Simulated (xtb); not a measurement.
# GaNH5Br (SMILES [NH3+][GaH2-][Br]) at GFN2-xTB

Aim: the electronic atomisation energy of GaNH5Br at GFN2-xTB, from 5 runs. 

Program for the calculation: xtb 6.7.1.

11 further runs of the same task are left out: 1 that didn't finish, 10 set aside as unsound or not needed.

**1. The system as given**

GaNH5Br: 8 atoms, total charge 0, spin state singlet. As SMILES, `[NH3+][GaH2-][Br]`. Geometry: a GFN2-xTB relaxation, a rough one for these elements and not checked as a minimum.

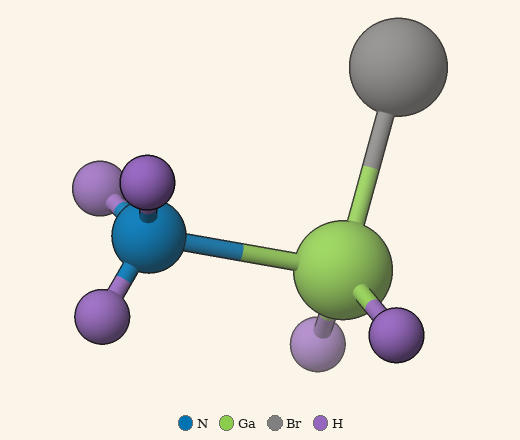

The structure, seen from a chosen angle (nitrogen blue, gallium green, bromine grey, hydrogen purple).

**2. Energy and forces at GFN2-xTB**

File mol.xyz:

```xyz
8
start
N     -0.734310     0.704630    -0.350020
Ga     0.629140    -0.903600     0.323330
Br     2.363000     0.431630     0.929560
H     -0.930460     1.360590     0.408880
H     -1.625830     0.340630    -0.685510
H     -0.311380     1.242560    -1.109210
H      0.808660    -1.678320    -1.002170
H     -0.198820    -1.498100     1.485130
```

Run with:

```bash
xtb mol.xyz --json --grad --gfn 2 > out.txt 2> xtb.err
```

The log of the run:

```text
* xtb version 6.7.1
   ID    Z sym.   atoms
    1    7 N      1
    2   31 Ga     2
    3   35 Br     3
    4    1 H      4-8

           -------------------------------------------------
          |                Calculation Setup                |
           -------------------------------------------------

          program call               : xtb mol.xyz --json --grad --gfn 2
          coordinate file            : mol.xyz
          omp threads                :                     1

           -------------------------------------------------
          |                 G F N 2 - x T B                 |
           -------------------------------------------------

      * Hamiltonian:
        H0-scaling (s, p, d)           1.850000    2.230000    2.230000
        zeta-weighting                 0.500000
      * Dispersion:
        s8                             2.700000
        a1                             0.520000
        a2                             5.000000
        s9                             5.000000
      * Repulsion:
        kExp                           1.500000    1.000000
        rExp                           1.000000
      * Coulomb:
        alpha                          2.000000
        third order                    shell-resolved
        anisotropic                    true
        a3                             3.000000
        a5                             4.000000
        cn-shift                       1.200000
        cn-exp                         4.000000
        max-rad                        5.000000

          ...................................................
          :                      SETUP                      :
          :.................................................:
          :  # basis functions                  29          :
          :  # atomic orbitals                  27          :
          :  # shells                           13          :
          :  # electrons                        20          :
          :  max. iterations                   250          :
          :  Hamiltonian                  GFN2-xTB          :
          :  restarted?                      false          :
          :  GBSA solvation                  false          :
          :  PC potential                    false          :
          :  electronic temp.          300.0000000     K    :
          :  accuracy                    1.0000000          :
          :  -> integral cutoff          0.2500000E+02      :
          :  -> integral neglect         0.1000000E-07      :
          :  -> SCF convergence          0.1000000E-05 Eh   :
          :  -> wf. convergence          0.1000000E-03 e    :
          :  Broyden damping             0.4000000          :
          :  net charge                          0          :
          :  unpaired electrons                  0          :
          ...................................................

 iter      E             dE          RMSdq      gap      omega  full diag
   1    -10.7732101 -0.107732E+02  0.630E+00    6.77       0.0  T
   2    -10.8766923 -0.103482E+00  0.764E+00    6.95       1.0  T
   3    -10.8784121 -0.171984E-02  0.679E+00    6.99       1.0  T
   4    -10.8829144 -0.450226E-02  0.131E+00    7.14       1.0  T
   5    -10.8835672 -0.652804E-03  0.750E-01    7.15       1.0  T
   6    -10.8838933 -0.326122E-03  0.528E-01    7.16       1.0  T
   7    -10.8839603 -0.669795E-04  0.381E-01    7.24       1.0  T
   8    -10.8842322 -0.271882E-03  0.102E-01    7.21       1.0  T
   9    -10.8842537 -0.214850E-04  0.178E-02    7.20       2.0  T
  10    -10.8842539 -0.237684E-06  0.817E-03    7.20       4.3  T
  11    -10.8842540 -0.436752E-07  0.498E-03    7.20       7.1  T
  12    -10.8842540 -0.249780E-07  0.118E-03    7.20      30.1  T
  13    -10.8842540 -0.161471E-09  0.624E-04    7.20      56.7  T
  14    -10.8842540 -0.192809E-09  0.127E-04    7.20     278.2  T

   *** convergence criteria satisfied after 14 iterations ***

         #    Occupation            Energy/Eh            Energy/eV
      -------------------------------------------------------------
         1        2.0000           -0.8315869             -22.6286
       ...           ...                  ...                  ...
         4        2.0000           -0.5990761             -16.3017
         5        2.0000           -0.5784611             -15.7407
         6        2.0000           -0.4970718             -13.5260
         7        2.0000           -0.4298689             -11.6973
         8        2.0000           -0.4276148             -11.6360
         9        2.0000           -0.4206109             -11.4454
        10        2.0000           -0.4162474             -11.3267 (HOMO)
        11                         -0.1516113              -4.1256 (LUMO)
        12                         -0.1230461              -3.3483
        13                         -0.0871837              -2.3724
        14                         -0.0396696              -1.0795
        15                         -0.0090792              -0.2471
       ...                                ...                  ...
        27                          2.2115890              60.1804
      -------------------------------------------------------------
                  HL-Gap            0.2646361 Eh            7.2011 eV
             Fermi-level           -0.2839294 Eh           -7.7261 eV

 SCC (total)                   0 d,  0 h,  0 min,  0.007 sec
 SCC setup                      ...        0 min,  0.000 sec (  1.385%)
 Dispersion                     ...        0 min,  0.000 sec (  0.694%)
 classical contributions        ...        0 min,  0.000 sec (  0.116%)
 integral evaluation            ...        0 min,  0.001 sec ( 11.749%)
 iterations                     ...        0 min,  0.004 sec ( 60.962%)
 molecular gradient             ...        0 min,  0.002 sec ( 22.862%)
 printout                       ...        0 min,  0.000 sec (  1.669%)

         :::::::::::::::::::::::::::::::::::::::::::::::::::::
         ::                     SUMMARY                     ::
         :::::::::::::::::::::::::::::::::::::::::::::::::::::
         :: total energy             -10.817533367036 Eh    ::
         :: gradient norm              0.000575022632 Eh/a0 ::
         :: HOMO-LUMO gap              7.201114143573 eV    ::
         ::.................................................::
         :: SCC energy               -10.884251201191 Eh    ::
         :: -> isotropic ES            0.032770946832 Eh    ::
         :: -> anisotropic ES          0.000524161593 Eh    ::
         :: -> anisotropic XC         -0.016330254953 Eh    ::
         :: -> dispersion             -0.004296155558 Eh    ::
         :: repulsion energy           0.066717834155 Eh    ::
         :: add. restraining           0.000000000000 Eh    ::
         :: total charge               0.000000000000 e     ::
         :::::::::::::::::::::::::::::::::::::::::::::::::::::

           -------------------------------------------------
          |                Property Printout                |
           -------------------------------------------------

    * Orbital Energies and Occupations

         #    Occupation            Energy/Eh            Energy/eV
      -------------------------------------------------------------
         1        2.0000           -0.8315869             -22.6286
         2        2.0000           -0.6927766             -18.8514
         3        2.0000           -0.6007142             -16.3463
         4        2.0000           -0.5990761             -16.3017
         5        2.0000           -0.5784611             -15.7407
         6        2.0000           -0.4970718             -13.5260
         7        2.0000           -0.4298689             -11.6973
         8        2.0000           -0.4276148             -11.6360
         9        2.0000           -0.4206109             -11.4454
        10        2.0000           -0.4162474             -11.3267 (HOMO)
        11                         -0.1516113              -4.1256 (LUMO)
        12                         -0.1230461              -3.3483
        13                         -0.0871837              -2.3724
        14                         -0.0396696              -1.0795
        15                         -0.0090792              -0.2471
        16                          0.0034459               0.0938
        17                          0.0375512               1.0218
        18                          0.0517331               1.4077
        19                          0.0534316               1.4539
        20                          0.0991598               2.6983
        21                          0.1260044               3.4288
       ...                                ...                  ...
        27                          2.2115890              60.1804
      -------------------------------------------------------------
                  HL-Gap            0.2646361 Eh            7.2011 eV
             Fermi-level           -0.2839294 Eh           -7.7261 eV

     #   Z          covCN         q      C6AA      α(0)
     1   7          3.258    -0.285    27.345     7.767
     2  31          3.310    -0.013   219.149    33.198
     3  35          0.818    -0.154   189.005    22.165
     4   1          0.859     0.217     1.026     1.586
     5   1          0.860     0.206     1.074     1.623
     6   1          0.859     0.217     1.025     1.586
     7   1          0.907    -0.093     5.341     3.615
     8   1          0.907    -0.093     5.331     3.612

 Mol. C6AA /au·bohr⁶  :       1681.065218
 Mol. C8AA /au·bohr⁸  :      98563.995633
 Mol. α(0) /au        :         75.153397

Wiberg/Mayer (AO) data.
largest (>0.10) Wiberg bond orders for each atom

 ---------------------------------------------------------------------------
     #   Z sym  total        # sym  WBO       # sym  WBO       # sym  WBO
 ---------------------------------------------------------------------------
     1   7      3.375 --     5      0.938     4      0.930     6      0.930
                             2      0.507
     2  31      3.428 --     3      1.258     8      0.804     7      0.804
                             1      0.507
     3  35      1.401 --     2      1.258
     4   1      0.953 --     1      0.930
     5   1      0.957 --     1      0.938
     6   1      0.953 --     1      0.930
     7   1      0.991 --     2      0.804
     8   1      0.991 --     2      0.804
 ---------------------------------------------------------------------------

Topologies differ in total number of bonds
Writing topology from bond orders to xtbtopo.mol

molecular dipole:
                 x           y           z       tot (Debye)
 q only:       -1.560       1.275      -0.729
   full:       -2.867       0.398      -1.196       7.962
molecular quadrupole (traceless):
                xx          xy          yy          xz          yz          zz
 q only:       -1.253      -2.012       1.096      -0.481      -0.879       0.157
  q+dip:       -8.912      -9.642       4.773      -5.365      -3.832       4.139
   full:       -8.619     -11.256       5.432      -4.596      -4.629       3.187

           -------------------------------------------------
          | TOTAL ENERGY              -10.817533367036 Eh   |
          | GRADIENT NORM               0.000575022632 Eh/α |
          | HOMO-LUMO GAP               7.201114143573 eV   |
           -------------------------------------------------

------------------------------------------------------------------------
------------------------------------------------------------------------
 total:
 * wall-time:     0 d,  0 h,  0 min,  0.020 sec
 *  cpu-time:     0 d,  0 h,  0 min,  0.018 sec
 * ratio c/w:     0.899 speedup
 SCF:
 * wall-time:     0 d,  0 h,  0 min,  0.007 sec
 *  cpu-time:     0 d,  0 h,  0 min,  0.007 sec
 * ratio c/w:     0.996 speedup
```

Standard error:

```text
normal termination of xtb
```

Run time: 0.039 s. Hardware: 1 thread of Arm Neoverse N1, shared host.

**3. The Br atom: the energy at GFN2-xTB**

File start.xyz:

```xyz
1

Br     0.00000     0.00000     0.00000
```

Run the same way, it converges to -4.04834 Eh (log not shown).

**4. The Ga atom: the energy at GFN2-xTB**

File coord:

```
$coord angs
     0.0000000     0.0000000     0.0000000  Ga
$end
```

Run the same way, it converges to -1.08111 Eh (log not shown).

**5. The H atom: the energy at GFN2-xTB**

File .CHRG:

```
0
```

File .UHF:

```
1
```

File mol.xyz:

```xyz
1

H      0.000000     0.000000     0.000000
```

Run the same way, it converges to -0.39348 Eh (log not shown).

**6. The N atom: a single-point energy at GFN2-xTB**

File geom.xyz:

```xyz
1

N      0.000000     0.000000     0.000000
```

Run the same way, it converges to -2.60582 Eh (log not shown).

**7. Outcome**

Level: GFN2-xTB.

| quantity | value |
| --- | --- |
| molecule: total energy | -10.81753 Eh |
| molecule: dipole moment | 7.96 D |
| molecule: HOMO energy | -11.33 eV |
| molecule: LUMO energy | -4.13 eV |
| molecule: HOMO–LUMO gap | 7.20 eV |
| molecule: dispersion energy | -11.28 kJ/mol |
| molecule: largest force on an atom | 0.023 eV/Å |
| molecule: mean polarisability (D4 model) | 75.2 bohr³ |
| Br atom: total energy | -4.04834 Eh |
| Br atom: dipole moment | 0.00 D |
| Br atom: HOMO energy (partly filled) | -12.59 eV |
| Br atom: LUMO energy | 0.05 eV |
| Br atom: mean polarisability (D4 model) | 20.8 bohr³ |
| Ga atom: total energy | -1.08111 Eh |
| Ga atom: dipole moment | 0.00 D |
| Ga atom: HOMO energy (partly filled) | -4.47 eV |
| Ga atom: LUMO energy | -4.47 eV |
| Ga atom: mean polarisability (D4 model) | 56.3 bohr³ |
| H atom: total energy | -0.39348 Eh |
| H atom: dipole moment | 0.00 D |
| H atom: HOMO energy (partly filled) | -10.71 eV |
| H atom: mean polarisability (D4 model) | 5.0 bohr³ |
| N atom: total energy | -2.60582 Eh |
| N atom: dipole moment | 0.00 D |
| N atom: HOMO energy (partly filled) | -12.67 eV |
| N atom: mean polarisability (D4 model) | 7.5 bohr³ |
| electronic atomisation energy | 30.336 eV |

In words: The method runs without spin polarisation, so open shells lack the exchange term that lowers high spin: such energies come out too high. Taking the molecule apart into free atoms costs 30.34 eV (700 kcal/mol), before zero-point energy and without spin-orbit coupling. Tight-binding and semi-empirical models aren't fitted to free atoms, so this value can be far from the true one. Mulliken charges (molecule) run from -0.29 on N1 to +0.22 on H6.
